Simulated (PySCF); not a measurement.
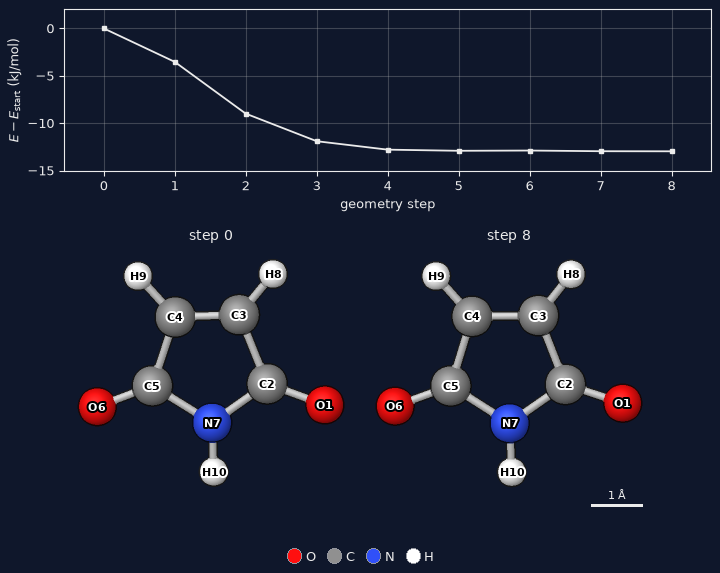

First and last geometry of a relaxation of C$_{4}$H$_{3}$NO$_{2}$, with the history of the run. A ball-and-stick model, seen at a tilt.

The start comes from GFN2-xTB. Its atoms were then displaced at random by about 0.01 Å.

Level of theory: PySCF 2.14.0, density-fitted response routines, PBE0-D3(BJ)/def2-TZVP geometry optimisation, gas phase. 

Q: Read the history and describe the run.

A: It converged. After 8 geometry steps the energy has fallen by 13.0 kJ/mol. The atom that moves furthest after the best rigid fit is O1 (0.033 Å). Largest moves by element: O 0.033 Å, C 0.029 Å, H 0.020 Å, N 0.017 Å. Near-neighbour distances that change, for instance: C3–C4 1.282 → 1.329 Å, C4–H9 1.108 → 1.080 Å, O1–C2 1.222 → 1.201 Å, C5–N7 1.396 → 1.385 Å. Bond angles that change, for instance: C3–C4–C5 111.4° → 108.8°, C4–C3–H8 132.0° → 129.4°, O1–C2–C3 130.7° → 128.3°. Cost: 80 s on 2 threads of Intel(R) Xeon(R) 6975P-C, on a shared host.
